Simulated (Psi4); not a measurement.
## Single-point calculation, with input and output: GeSiH4F2 (charge −1)

System: GeSiH4F2, charge −1, multiplicity 2.
Method: MP2/def2-SVPD, UHF (Psi4 1.11).

The geometry was optimised with mp2/def2-SVPD.

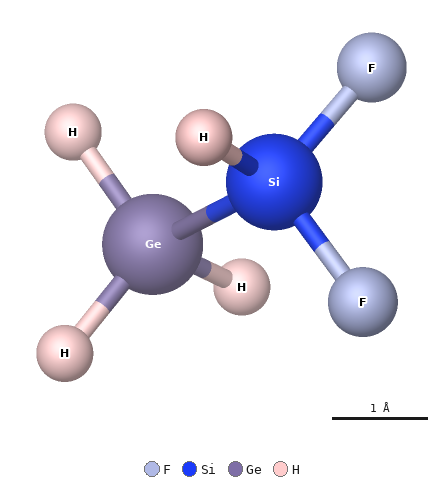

Figure 1. The input geometry (ball-and-stick view, seen at a tilt). Sticks mark near contacts. Bond lengths as drawn: F–Si 1.64 Å, Ge–H 1.52 Å, Ge–Si 2.38 Å and H–Si 1.48 Å.

### Input file (input.inp)
```
memory 1600 mb

molecule {
  -1 2
  F      1.300018    -1.449601     1.225769
  Si     1.139650    -0.110682     0.287947
  F      2.001055    -0.389166    -1.082585
  Ge    -1.156318     0.167317    -0.281605
  H      1.801038     1.000708     0.999369
  H     -1.967936     0.383552     0.990882
  H     -1.652603    -1.077763    -1.004229
  H     -1.306321     1.384298    -1.187783
  units angstrom
  symmetry c1
}

set globals {
  reference       uhf
  num_frozen_docc 16
}

e, wfn = energy('mp2/def2-SVPD', return_wfn=True)
```

Hardware: 1 thread of Intel Xeon @ 2.50GHz (Skylake/Cascade Lake), 96 GiB of memory available, shared host.

Command:
```bash
psi4 -i input.inp -o input.out -n 1
```

### What the program printed
```
Psi4 1.11 release

    SCF Algorithm Type (re)set to DF.

   => Loading Basis Set <=

    Name: DEF2-SVPD
    Role: ORBITAL
    Keyword: BASIS

         ---------------------------------------------------------
                                   SCF
                              UHF Reference
                        1 Threads,   1525 MiB Core
         ---------------------------------------------------------

  ==> Geometry <==

    Molecular point group: c1
    Full point group: C1

    Geometry (in Angstrom), charge = -1, multiplicity = 2:

       Center              X                  Y                   Z               Mass
    ------------   -----------------  -----------------  -----------------  -----------------
         F            1.258522083908    -1.283141509256     1.296942788103    18.998403162730
         SI           1.098154083908     0.055777490744     0.359120788103    27.976926534650
         F            1.959559083908    -0.222706509256    -1.011411211897    18.998403162730
         GE          -1.197813916092     0.333776490744    -0.210431211897    73.921177761000
         H            1.759542083908     1.167167490744     1.070542788103     1.007825032230
         H           -2.009431916092     0.550011490744     1.062055788103     1.007825032230
         H           -1.694098916092    -0.911303509256    -0.933055211897     1.007825032230
         H           -1.347816916092     1.550757490744    -1.116609211897     1.007825032230

  Running in c1 symmetry.

  Rotational constants: A =      0.20151  B =      0.05737  C =      0.04839 [cm^-1]
  Rotational constants: A =   6041.10293  B =   1719.85242  C =   1450.73114 [MHz]
  Nuclear repulsion =  351.574435995560464

  Charge       = -1
  Multiplicity = 2
  Electrons    = 69
  Nalpha       = 35
  Nbeta        = 34

  ==> Algorithm <==

  SCF Algorithm Type is DF.
  DIIS enabled.
  MOM disabled.
  Fractional occupation disabled.
  Guess Type is SAD.
  Energy threshold   = 1.00e-08
  Density threshold  = 1.00e-08
  Integral threshold = 1.00e-12

  ==> Primary Basis <==

  Basis Set: DEF2-SVPD
    Blend: DEF2-SVPD
    Number of shells: 58
    Number of basis functions: 140
    Number of Cartesian functions: 150
    Spherical Harmonics?: true
    Max angular momentum: 2

   => Loading Basis Set <=

    Name: (DEF2-SVPD AUX)
    Role: JKFIT
    Keyword: DF_BASIS_SCF

  ==> Integral Setup <==

  DFHelper Memory: AOs need 0.096 GiB; user supplied 1.118 GiB.
  SCF_SUBTYPE=INCORE selected. In-core MEM_DF algorithm will be used.
  Using in-core AOs.

  ==> MemDFJK: Density-Fitted J/K Matrices <==

    J tasked:                   Yes
    K tasked:                   Yes
    wK tasked:                   No
    Memory [MiB]:              1144
    Algorithm:                 Core
    Schwarz Cutoff:           1E-12
    Mask sparsity (%):       3.1224
    Fitting Condition:        1E-10

   => Auxiliary Basis Set <=

  Basis Set: (DEF2-SVPD AUX)
    Blend: DEF2-UNIVERSAL-JKFIT
    Number of shells: 172
    Number of basis functions: 620
    Number of Cartesian functions: 792
    Spherical Harmonics?: true
    Max angular momentum: 5

  Minimum eigenvalue in the overlap matrix is 4.2889549421E-04.
  Reciprocal condition number of the overlap matrix is 5.6077457464E-05.
    Using symmetric orthogonalization.

  ==> Pre-Iterations <==

  SCF Guess: Superposition of Atomic Densities via on-the-fly atomic UHF (no occupation information).

   -------------------------
    Irrep   Nso     Nmo
   -------------------------
     A        140     140
   -------------------------
    Total     140     140
   -------------------------

  ==> Iterations <==

                           Total Energy        Delta E     RMS |[F,P]|

   @DF-UHF iter SAD: -2560.45718906355660   -2.56046e+03   0.00000e+00
   @DF-UHF iter   1: -2563.69026006351623   -3.23307e+00   1.59727e-02 ADIIS/DIIS
   @DF-UHF iter   2: -2564.34565923966011   -6.55399e-01   1.42112e-02 ADIIS/DIIS
   @DF-UHF iter   3: -2565.03307697647415   -6.87418e-01   6.50099e-04 ADIIS/DIIS
   @DF-UHF iter   4: -2565.03905091062416   -5.97393e-03   2.16747e-04 ADIIS/DIIS
   @DF-UHF iter   5: -2565.04008979183482   -1.03888e-03   9.26211e-05 DIIS
   @DF-UHF iter   6: -2565.04045954780531   -3.69756e-04   4.30582e-05 DIIS
   @DF-UHF iter   7: -2565.04065352997304   -1.93982e-04   2.55825e-05 DIIS
   @DF-UHF iter   8: -2565.04078968438034   -1.36154e-04   1.44538e-05 DIIS
   @DF-UHF iter   9: -2565.04083736382927   -4.76794e-05   6.60993e-06 DIIS
   @DF-UHF iter  10: -2565.04084645912553   -9.09530e-06   2.45031e-06 DIIS
   @DF-UHF iter  11: -2565.04084718823833   -7.29113e-07   7.65126e-07 DIIS
   @DF-UHF iter  12: -2565.04084722942025   -4.11819e-08   3.02372e-07 DIIS
   @DF-UHF iter  13: -2565.04084723755841   -8.13816e-09   1.14260e-07 DIIS
   @DF-UHF iter  14: -2565.04084723822598   -6.67569e-10   4.38909e-08 DIIS
   @DF-UHF iter  15: -2565.04084723836240   -1.36424e-10   1.76544e-08 DIIS
   @DF-UHF iter  16: -2565.04084723839696   -3.45608e-11   1.05474e-08 DIIS
   @DF-UHF iter  17: -2565.04084723841561   -1.86446e-11   9.55312e-09 DIIS
  Energy and wave function converged.

  ==> Post-Iterations <==

   @Spin Contamination Metric:   8.974737593E-03
   @S^2 Expected:                7.500000000E-01
   @S^2 Observed:                7.589747376E-01
   @S   Expected:                5.000000000E-01
   @S   Observed:                5.000000000E-01

    Orbital Energies [Eh]
    ---------------------

    Alpha Occupied:

       1A   -405.020983     2A    -68.647675     3A    -51.947311
       4A    -46.048707     5A    -46.048585     6A    -46.048535
       7A    -26.096159     8A    -26.096148     9A     -7.002647
      10A     -5.999465    11A     -4.981509    12A     -4.980726
      13A     -4.980062    14A     -4.113870    15A     -4.111137
      16A     -4.110018    17A     -1.456979    18A     -1.455448
      19A     -1.452379    20A     -1.451567    21A     -1.450525
      22A     -1.378565    23A     -1.362073    24A     -0.607095
      25A     -0.553285    26A     -0.521138    27A     -0.497797
      28A     -0.487926    29A     -0.464866    30A     -0.451494
      31A     -0.371790    32A     -0.314853    33A     -0.314353
      34A     -0.225263    35A      0.061282

    Alpha Virtual:

      36A      0.204006    37A      0.236819    38A      0.270824
      39A      0.280670    40A      0.292047    41A      0.298745
      42A      0.316846    43A      0.318400    44A      0.324059
      45A      0.326633    46A      0.357581    47A      0.384272
      48A      0.401969    49A      0.409735    50A      0.416771
      51A      0.423613    52A      0.450387    53A      0.452099
      54A      0.456718    55A      0.480418    56A      0.488464
      57A      0.500491    58A      0.505526    59A      0.514741
      60A      0.524404    61A      0.535914    62A      0.545565
      63A      0.559364    64A      0.572741    65A      0.609324
      66A      0.617729    67A      0.618870    68A      0.641070
      69A      0.645277    70A      0.693538    71A      0.700475
      72A      0.708994    73A      0.718980    74A      0.731813
      75A      0.790968    76A      0.848217    77A      0.883839
      78A      0.886175    79A      0.918490    80A      0.931309
      81A      0.939833    82A      0.949106    83A      0.976724
      84A      1.019471    85A      1.021510    86A      1.024395
      87A      1.034328    88A      1.048784    89A      1.053563
      90A      1.081523    91A      1.099835    92A      1.121534
      93A      1.171845    94A      1.199981    95A      1.228669
      96A      1.279155    97A      1.296358    98A      1.335776
      99A      1.344985   100A      1.359450   101A      1.362711
     102A      1.447603   103A      1.451405   104A      1.501569
     105A      1.555027   106A      1.938655   107A      1.960387
     108A      2.014565   109A      2.029797   110A      2.093328
     111A      2.144589   112A      2.144669   113A      2.202027
     114A      2.256757   115A      2.261667   116A      2.293136
     117A      2.294226   118A      2.310225   119A      2.319635
     120A      2.417313   121A      2.502022   122A      2.508499
     123A      2.593998   124A      2.695040   125A      2.709629
     126A      3.142948   127A      3.157363   128A      3.267307
     129A      3.317041   130A      3.323578   131A      3.924104
     132A      3.937176   133A      3.940935   134A      3.951573
     135A      3.961894   136A      3.965826   137A      3.968193
     138A      3.994931   139A      4.075449   140A      4.199546

    Beta Occupied:

       1A   -405.021239     2A    -68.646327     3A    -51.947117
       4A    -46.048719     5A    -46.048322     6A    -46.048078
       7A    -26.093201     8A    -26.093189     9A     -7.002774
      10A     -5.997691    11A     -4.981591    12A     -4.980153
      13A     -4.980059    14A     -4.109919    15A     -4.109328
      16A     -4.107480    17A     -1.455300    18A     -1.454279
      19A     -1.452538    20A     -1.450722    21A     -1.450265
      22A     -1.370948    23A     -1.354147    24A     -0.596764
      25A     -0.550359    26A     -0.511083    27A     -0.490689
      28A     -0.480419    29A     -0.462095    30A     -0.443587
      31A     -0.356090    32A     -0.311265    33A     -0.298053
      34A     -0.213465

    Beta Virtual:

      35A      0.207251    36A      0.244480    37A      0.275371
      38A      0.284080    39A      0.295411    40A      0.297020
      41A      0.305672    42A      0.324146    43A      0.331229
      44A      0.334300    45A      0.344183    46A      0.360506
      47A      0.392236    48A      0.413848    49A      0.428351
      50A      0.436459    51A      0.444792    52A      0.452562
      53A      0.461764    54A      0.463995    55A      0.482156
      56A      0.498488    57A      0.506755    58A      0.511829
      59A      0.525065    60A      0.537015    61A      0.538915
      62A      0.557805    63A      0.566000    64A      0.575754
      65A      0.614673    66A      0.628778    67A      0.630117
      68A      0.650766    69A      0.654249    70A      0.697328
      71A      0.710309    72A      0.711274    73A      0.728586
      74A      0.735145    75A      0.799796    76A      0.852559
      77A      0.892449    78A      0.895056    79A      0.919784
      80A      0.935809    81A      0.943804    82A      0.961780
      83A      0.981114    84A      1.024044    85A      1.025926
      86A      1.027851    87A      1.036827    88A      1.055547
      89A      1.056467    90A      1.084559    91A      1.104841
      92A      1.125465    93A      1.175782    94A      1.204095
      95A      1.232642    96A      1.280913    97A      1.311068
      98A      1.343990    99A      1.351445   100A      1.366858
     101A      1.374216   102A      1.450255   103A      1.459778
     104A      1.506118   105A      1.556805   106A      1.941724
     107A      1.966845   108A      2.017485   109A      2.030485
     110A      2.100161   111A      2.147193   112A      2.149169
     113A      2.205203   114A      2.256485   115A      2.264337
     116A      2.295071   117A      2.295579   118A      2.313055
     119A      2.323219   120A      2.419698   121A      2.503457
     122A      2.512816   123A      2.599836   124A      2.698119
     125A      2.710822   126A      3.144349   127A      3.157020
     128A      3.266781   129A      3.317126   130A      3.325522
     131A      3.927828   132A      3.938805   133A      3.943241
     134A      3.954051   135A      3.966173   136A      3.969036
     137A      3.970483   138A      3.997502   139A      4.077953
     140A      4.203068

    Final Occupation by Irrep:
              A
    DOCC [    34 ]
    SOCC [     1 ]
    NA   [    35 ]
    NB   [    34 ]

  @DF-UHF Final Energy: -2565.04084723841561

   => Energetics <=

    Nuclear Repulsion Energy =            351.5744359955604637
    One-Electron Energy =               -4291.3236602778233646
    Two-Electron Energy =                1374.7083770438471220
    Total Energy =                      -2565.0408472384156084

  UHF NO Occupations:
  HONO-2 :   33  A 1.9996083
  HONO-1 :   34  A 1.9966528
  HONO-0 :   35  A 1.0000000
  LUNO+0 :   36  A 0.0033472
  LUNO+1 :   37  A 0.0003917
  LUNO+2 :   38  A 0.0003269
  LUNO+3 :   39  A 0.0001783

Computation Completed

Properties will be evaluated at   0.000000,   0.000000,   0.000000 [a0]

Properties computed using the SCF density matrix

 Multipole Moments:

 ------------------------------------------------------------------------------------
     Multipole            Electronic (a.u.)      Nuclear  (a.u.)        Total (a.u.)
 ------------------------------------------------------------------------------------

 L = 1.  Multiply by 2.5417464519 to convert [e a0] to [Debye]
 Dipole X            :         -6.1048285            5.1306758           -0.9741527
 Dipole Y            :         -0.5948245            0.5021633           -0.0926612
 Dipole Z            :         -2.1271952            1.7888348           -0.3383604
 Magnitude           :                                                    1.0353972

 ------------------------------------------------------------------------------------

	total time  =          5 seconds =       0.08 minutes

  //>>>>>>>>>>>>>>>>>>>>>>>>>>>>>>>>>>>//
  //               DFMP2               //
  //<<<<<<<<<<<<<<<<<<<<<<<<<<<<<<<<<<<//

   => Loading Basis Set <=

    Name: (DEF2-SVPD AUX)
    Role: RIFIT
    Keyword: DF_BASIS_MP2

	 --------------------------------------------------------
	                          DF-MP2
	      2nd-Order Density-Fitted Moller-Plesset Theory
	              UMP2 Wavefunction,   1 Threads

	 --------------------------------------------------------

	 --------------------------------------------------------
	                 NBF =   140, NAUX =   441
	 --------------------------------------------------------
	   CLASS    FOCC     OCC    AOCC    AVIR     VIR    FVIR
	   ALPHA      16      35      19     105     105       0
	    BETA      16      34      18     106     106       0
	 --------------------------------------------------------

	-----------------------------------------------------------
	 ==================> DF-MP2 Energies <====================
	-----------------------------------------------------------
	 Reference Energy          =   -2565.0408472384156084 [Eh]
	 Singles Energy            =      -0.0000000000000000 [Eh]
	 Same-Spin Energy          =      -0.2068642102358523 [Eh]
	 Opposite-Spin Energy      =      -0.5465857574650901 [Eh]
	 Correlation Energy        =      -0.7534499677009423 [Eh]
	 Total Energy              =   -2565.7942972061164255 [Eh]
	-----------------------------------------------------------
	 ================> DF-SCS-MP2 Energies <==================
	-----------------------------------------------------------
	 SCS Same-Spin Scale       =       0.3333333333333333 [-]
	 SCS Opposite-Spin Scale   =       1.2000000000000000 [-]
	 SCS Same-Spin Energy      =      -0.0689547367452841 [Eh]
	 SCS Opposite-Spin Energy  =      -0.6559029089581081 [Eh]
	 SCS Correlation Energy    =      -0.7248576457033922 [Eh]
	 SCS Total Energy          =   -2565.7657048841188043 [Eh]
	-----------------------------------------------------------

	total time  =          0 seconds =       0.00 minutes

    Psi4 run time: 0:00:05.13
```

### Summary

- outcome: converged
- total energy: −2565.794297 hartree
- SCF energy: −2565.040847 hartree
- MP2 energy: −2565.794297 hartree
- correlation energy: −0.753450 hartree
- basis functions: 140
- ⟨S²⟩: 0.759
- wall time: 6.6 s
- peak memory: 0.3 GiB

### Remarks

Further notes kept with the run: unbound anion.
